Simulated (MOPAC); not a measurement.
# Geometry relaxation, with input and output: CCl2FNOSi (part 1 of 2)

CCl2FNOSi, SMILES O=C=N[Si](F)(Cl)Cl, computed with PM6, closed shell (MOPAC 23.2.5).

The atoms were displaced at random from an optimised geometry.

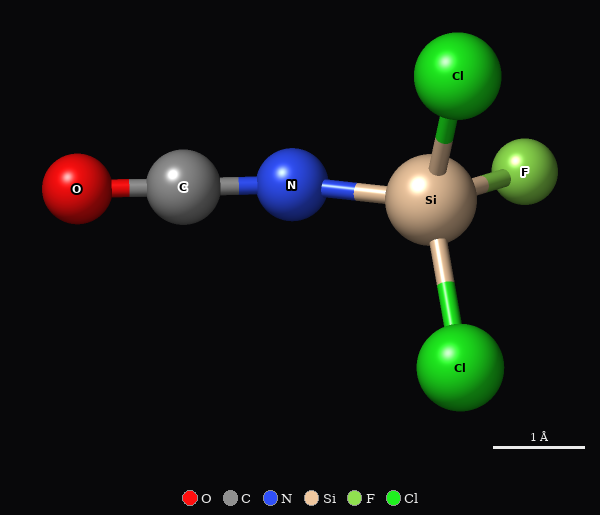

Fig. 1: The input geometry (ball-and-stick view, seen at a tilt). Bond lengths as drawn: Cl–Si 2.00 to 2.01 Å, C–N 1.21 Å, C–O 1.17 Å, F–Si 1.60 Å and N–Si 1.67 Å.

## Input file (job.mop)
```
PM6 EF GNORM=0.01 DISP MULLIK CYCLES=300 SINGLET BONDS THREADS=1 AUX(PRECISION=6)
CCl2FNOSi optimise

O     -0.359756    -2.996337     0.072801
C     -0.328103    -1.840107    -0.118778
N     -0.318022    -0.656494    -0.357027
Si     0.126132     0.926112    -0.044864
F     -0.506616     1.826133    -1.210307
Cl    -0.678403     1.535080     1.693577
Cl     2.110691     1.156990    -0.060124
```

Hardware: 1 thread of AMD EPYC (Zen 3), 64 GiB of memory available, shared host.

Run as:
```bash
mopac job.mop
```

## Output
```
MOPAC v23.2.5
PM6 CALCULATION RESULTS

 *  PM6        - The PM6 Hamiltonian to be used
 *  SINGLET    - SPIN STATE DEFINED AS A SINGLET
 *  EF         - USE EF ROUTINE FOR MINIMUM SEARCH
 *  THREADS=1  - MULTI-THREADING NOT USED
 *  CYCLES=    - DO A MAXIMUM OF 300 STEPS
 *  GNORM      - EXIT WHEN GRADIENT NORM DROPS BELOW 0.010
 *  AUX        - OUTPUT AUXILIARY INFORMATION
 *  DISP       - PRINT DISPERSION AND HYDROGEN BOND ENERGIES
 *  BONDS      - FINAL BOND-ORDER MATRIX TO BE PRINTED
 *  MULLIK     - THE MULLIKEN ANALYSIS TO BE PERFORMED
PM6 EF GNORM=0.01 DISP MULLIK CYCLES=300 SINGLET BONDS THREADS=1 AUX(PRECISION=6)
 CCl2FNOSi optimise

   ATOM   CHEMICAL          X               Y               Z
  NUMBER   SYMBOL      (ANGSTROMS)     (ANGSTROMS)     (ANGSTROMS)

     1       O         -0.35975600  *  -2.99633700  *   0.07280100  *
     2       C         -0.32810300  *  -1.84010700  *  -0.11877800  *
     3       N         -0.31802200  *  -0.65649400  *  -0.35702700  *
     4      Si          0.12613200  *   0.92611200  *  -0.04486400  *
     5       F         -0.50661600  *   1.82613300  *  -1.21030700  *
     6      Cl         -0.67840300  *   1.53508000  *   1.69357700  *
     7      Cl          2.11069100  *   1.15699000  *  -0.06012400  *

          CARTESIAN COORDINATES

    NO.       ATOM           X           Y           Z

     1         O         -0.3598     -2.9963      0.0728
     2         C         -0.3281     -1.8401     -0.1188
     3         N         -0.3180     -0.6565     -0.3570
     4        Si          0.1261      0.9261     -0.0449
     5         F         -0.5066      1.8261     -1.2103
     6        Cl         -0.6784      1.5351      1.6936
     7        Cl          2.1107      1.1570     -0.0601

           Empirical Formula: C N O Si F Cl2  =     7 atoms

      MOLECULAR POINT GROUP   :   Cs

 SINGLET STATE CALCULATION

      RHF CALCULATION, NO. OF DOUBLY OCCUPIED LEVELS = 20

          Geometry optimization using EF

          DIAGONAL MATRIX USED AS START HESSIAN
```

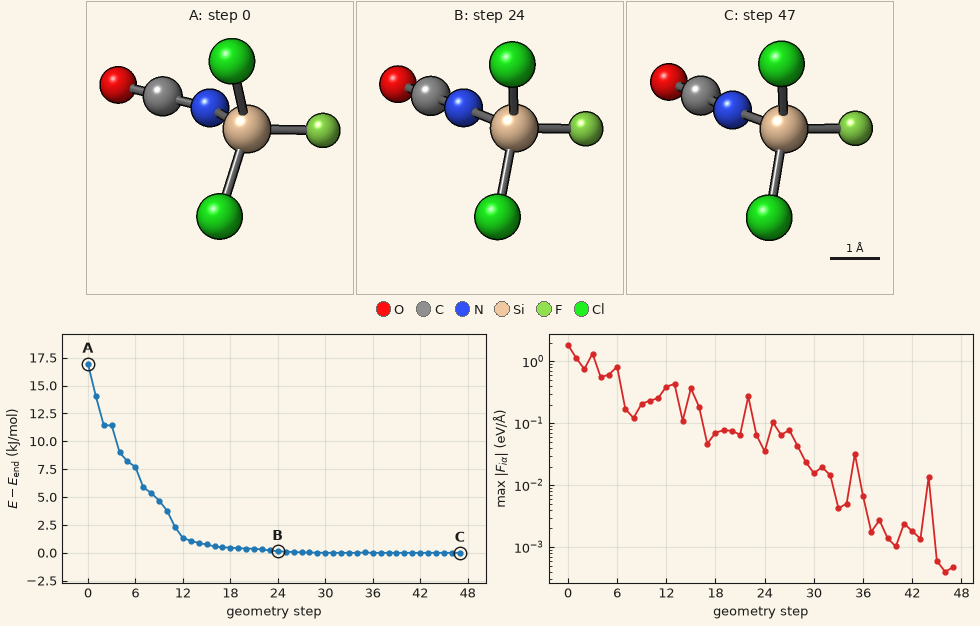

Fig. 2: Frames of the relaxation (ball-and-stick view, seen at a tilt) above the curves, on which the letters mark them (steps are counted from 0).

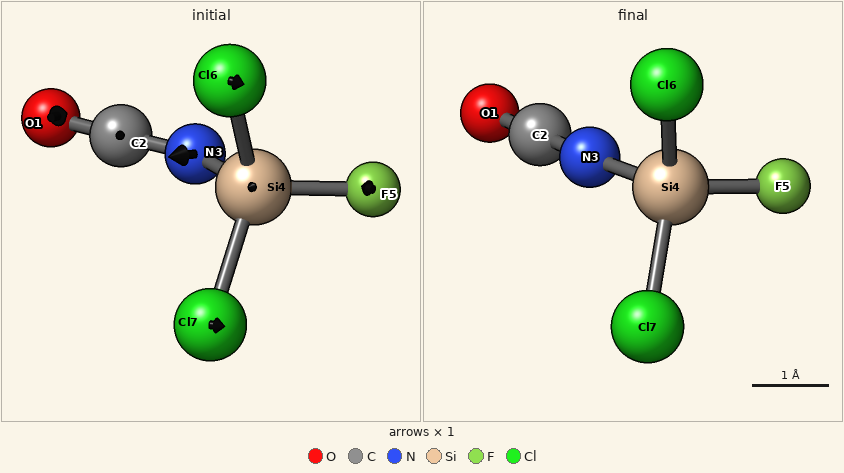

Fig. 3: Before (left) and after (right) the relaxation, at one scale (ball-and-stick view, seen at a tilt). The black arrows give the displacements, at true length. The largest move after the best rigid fit is that of N3, 0.44 Å. Largest moves by element: N 0.44 Å, O 0.39 Å, Cl 0.23 Å, F 0.22 Å, Si 0.09 Å, C 0.08 Å. Distances before and after: Si4–Cl6 2.010 → 1.973 Å, Si4–F5 1.603 → 1.569 Å, Si4–Cl7 1.998 → 1.973 Å, C2–N3 1.207 → 1.223 Å. Among the angles that change: C2–N3–Si4 153.2° → 173.0°, F5–Si4–Cl7 108.8° → 105.4°, N3–Si4–F5 106.9° → 110.2°. The energy falls by 17.0 kJ/mol in 47 geometry steps. Largest force component: 1.9 eV/Å at the start, 0.00047 eV/Å at the end. (Atoms are counted from 1 in the order of the input.)

```
 CYCLE:     1 TIME:   0.016 TIME LEFT:  2.00D  GRAD.:    67.718 HEAT: -221.2940
 CYCLE:     2 TIME:   0.031 TIME LEFT:  2.00D  GRAD.:    50.488 HEAT: -221.9899
 CYCLE:     3 TIME:   0.008 TIME LEFT:  2.00D  GRAD.:    27.632 HEAT: -222.6128
 CYCLE:     4 TIME:   0.008 TIME LEFT:  2.00D  GRAD.:    47.041 HEAT: -222.6157
 CYCLE:     5 TIME:   0.008 TIME LEFT:  2.00D  GRAD.:    19.164 HEAT: -223.1918
 CYCLE:     6 TIME:   0.008 TIME LEFT:  2.00D  GRAD.:    19.641 HEAT: -223.3887
 CYCLE:     7 TIME:   0.008 TIME LEFT:  2.00D  GRAD.:    30.984 HEAT: -223.5056
 CYCLE:     8 TIME:   0.008 TIME LEFT:  2.00D  GRAD.:     8.181 HEAT: -223.9435
 CYCLE:     9 TIME:   0.008 TIME LEFT:  2.00D  GRAD.:     5.928 HEAT: -224.0646
 CYCLE:    10 TIME:   0.008 TIME LEFT:  2.00D  GRAD.:     9.511 HEAT: -224.2284
 CYCLE:    11 TIME:   0.008 TIME LEFT:  2.00D  GRAD.:    10.002 HEAT: -224.4434
 CYCLE:    12 TIME:   0.008 TIME LEFT:  2.00D  GRAD.:    10.042 HEAT: -224.7903
 CYCLE:    13 TIME:   0.016 TIME LEFT:  2.00D  GRAD.:    14.285 HEAT: -225.0303
 CYCLE:    14 TIME:   0.008 TIME LEFT:  2.00D  GRAD.:    14.151 HEAT: -225.0883
 CYCLE:    15 TIME:   0.016 TIME LEFT:  2.00D  GRAD.:     5.262 HEAT: -225.1382
 CYCLE:    16 TIME:   0.016 TIME LEFT:  2.00D  GRAD.:    11.382 HEAT: -225.1674
 CYCLE:    17 TIME:   0.016 TIME LEFT:  2.00D  GRAD.:     5.520 HEAT: -225.2105
 CYCLE:    18 TIME:   0.008 TIME LEFT:  2.00D  GRAD.:     2.497 HEAT: -225.2300
 CYCLE:    19 TIME:   0.016 TIME LEFT:  2.00D  GRAD.:     3.559 HEAT: -225.2361
 CYCLE:    20 TIME:   0.008 TIME LEFT:  2.00D  GRAD.:     2.820 HEAT: -225.2485
 CYCLE:    21 TIME:   0.016 TIME LEFT:  2.00D  GRAD.:     2.853 HEAT: -225.2554
 CYCLE:    22 TIME:   0.008 TIME LEFT:  2.00D  GRAD.:     2.642 HEAT: -225.2603
 CYCLE:    23 TIME:   0.008 TIME LEFT:  2.00D  GRAD.:     9.338 HEAT: -225.2734
 CYCLE:    24 TIME:   0.016 TIME LEFT:  2.00D  GRAD.:     3.297 HEAT: -225.2968
 CYCLE:    25 TIME:   0.008 TIME LEFT:  2.00D  GRAD.:     1.646 HEAT: -225.3106
 CYCLE:    26 TIME:   0.016 TIME LEFT:  2.00D  GRAD.:     3.549 HEAT: -225.3238
 CYCLE:    27 TIME:   0.008 TIME LEFT:  2.00D  GRAD.:     2.397 HEAT: -225.3303
 CYCLE:    28 TIME:   0.031 TIME LEFT:  2.00D  GRAD.:     2.394 HEAT: -225.3370
 CYCLE:    29 TIME:   0.008 TIME LEFT:  2.00D  GRAD.:     1.556 HEAT: -225.3400
 CYCLE:    30 TIME:   0.008 TIME LEFT:  2.00D  GRAD.:     1.038 HEAT: -225.3443
 CYCLE:    31 TIME:   0.008 TIME LEFT:  2.00D  GRAD.:     0.613 HEAT: -225.3464
 CYCLE:    32 TIME:   0.008 TIME LEFT:  2.00D  GRAD.:     0.637 HEAT: -225.3471
 CYCLE:    33 TIME:   0.008 TIME LEFT:  2.00D  GRAD.:     0.456 HEAT: -225.3472
 CYCLE:    34 TIME:   0.008 TIME LEFT:  2.00D  GRAD.:     0.182 HEAT: -225.3467
 CYCLE:    35 TIME:   0.008 TIME LEFT:  2.00D  GRAD.:     0.163 HEAT: -225.3472
 CYCLE:    36 TIME:   0.023 TIME LEFT:  2.00D  GRAD.:     1.085 HEAT: -225.3402
 CYCLE:    37 TIME:   0.008 TIME LEFT:  2.00D  GRAD.:     0.232 HEAT: -225.3474
 CYCLE:    38 TIME:   0.016 TIME LEFT:  2.00D  GRAD.:     0.078 HEAT: -225.3473
 CYCLE:    39 TIME:   0.008 TIME LEFT:  2.00D  GRAD.:     0.097 HEAT: -225.3471
 CYCLE:    40 TIME:   0.008 TIME LEFT:  2.00D  GRAD.:     0.063 HEAT: -225.3472
 CYCLE:    41 TIME:   0.008 TIME LEFT:  2.00D  GRAD.:     0.050 HEAT: -225.3473
 CYCLE:    42 TIME:   0.016 TIME LEFT:  2.00D  GRAD.:     0.093 HEAT: -225.3474
 CYCLE:    43 TIME:   0.008 TIME LEFT:  2.00D  GRAD.:     0.084 HEAT: -225.3474
 CYCLE:    44 TIME:   0.008 TIME LEFT:  2.00D  GRAD.:     0.064 HEAT: -225.3474
 CYCLE:    45 TIME:   0.008 TIME LEFT:  2.00D  GRAD.:     0.485 HEAT: -225.3460
 CYCLE:    46 TIME:   0.016 TIME LEFT:  2.00D  GRAD.:     0.024 HEAT: -225.3473
 CYCLE:    47 TIME:   0.008 TIME LEFT:  2.00D  GRAD.:     0.022 HEAT: -225.3473
 CYCLE:    48 TIME:   0.008 TIME LEFT:  2.00D  GRAD.:     0.018 HEAT: -225.3474

 HEAT OF FORMATION IS ESSENTIALLY STATIONARY

 -------------------------------------------------------------------------------
 PM6 EF GNORM=0.01 DISP MULLIK CYCLES=300 SINGLET BONDS THREADS=1 AUX(PRECISION=6)
 CCl2FNOSi optimise

     GEOMETRY OPTIMISED USING EIGENVECTOR FOLLOWING (EF).
     SCF FIELD WAS ACHIEVED

                              PM6 CALCULATION

          FINAL HEAT OF FORMATION =       -225.34737 KCAL/MOL =    -942.85339 KJ/MOL

          TOTAL ENERGY            =     -38104.87623 KCAL/MOL = ELECTRONIC ENERGY + CORE-CORE REPULSION
          ENERGY OF ATOMS         =      37879.52886 KCAL/MOL
                              SUM =       -225.34737 KCAL/MOL
          DISPERSION ENERGY       =          0.00000 KCAL/MOL
                              SUM =       -225.34737 KCAL/MOL = FINAL HEAT OF FORMATION

          TOTAL ENERGY            =      -1652.38382 EV
          ELECTRONIC ENERGY       =      -4729.31038 EV
          CORE-CORE REPULSION     =       3076.92656 EV
          COSMO AREA              =        149.28 SQUARE ANGSTROMS
          COSMO VOLUME            =        139.53 CUBIC ANGSTROMS

          GRADIENT NORM           =          0.01828          =       0.00691 PER ATOM
          IONIZATION POTENTIAL    =         11.237509 EV
          HOMO LUMO ENERGIES (EV) =        -11.238 -0.679
          NO. OF FILLED LEVELS    =         20
          MOLECULAR WEIGHT        =        160.0070         POINT GROUP:  Cs

          MOLECULAR DIMENSIONS (Angstroms)

            Atom       Atom       Distance
           Cl     7    O     1     5.16741
           Cl     6    O     1     3.11892
            F     5   Cl     7     2.19941

          SCF CALCULATIONS        =         56

          WALL-CLOCK TIME         =      0.547 SECONDS
          COMPUTATION TIME        =      0.494 SECONDS

   ATOM   CHEMICAL          X               Y               Z
  NUMBER   SYMBOL      (ANGSTROMS)     (ANGSTROMS)     (ANGSTROMS)

     1       O         -0.57868994  *  -3.08369026  *  -0.25586672  *
     2       C         -0.34723974  *  -1.94000962  *  -0.14134022  *
     3       N         -0.08541345  *  -0.75495319  *   0.01263646  *
     4      Si          0.17025375  *   0.90563663  *   0.05139595  *
     5       F         -0.50570750  *   1.58801024  *  -1.18906814  *
     6      Cl         -0.68549450  *   1.72487636  *   1.62950006  *
     7      Cl          2.08985370  *   1.33844940  *  -0.09569973  *

                             CARTESIAN COORDINATES

   1    O       -0.578689937    -3.083690256    -0.255866719
   2    C       -0.347239740    -1.940009621    -0.141340216
   3    N       -0.085413451    -0.754953194     0.012636455
   4   Si        0.170253751     0.905636634     0.051395949
   5    F       -0.505707496     1.588010242    -1.189068137
   6   Cl       -0.685494503     1.724876357     1.629500063
   7   Cl        2.089853697     1.338449399    -0.095699728

           Empirical Formula: C N O Si F Cl2  =     7 atoms

      MOLECULAR POINT GROUP   :   Cs

                  EIGENVALUES
 -41.20880 -34.25482 -33.15217 -26.46514 -26.10339 -21.71313 -18.22449 -17.22223
 -17.22110 -16.42423 -16.23555 -15.96050 -14.91154 -13.73298 -12.78879 -12.66463
 -12.36348 -11.72806 -11.61164 -11.23751  -0.67927  -0.56276  -0.41685   0.29812
   0.68928   0.84164   1.22949   1.54443   1.91694   2.11427   3.13521   3.62871
   5.22409  86.69286  86.77780  86.80884  87.43155  87.44200  87.60760  87.65289
  87.81690  88.03463  88.05708

              NET ATOMIC CHARGES AND DIPOLE CONTRIBUTIONS
```
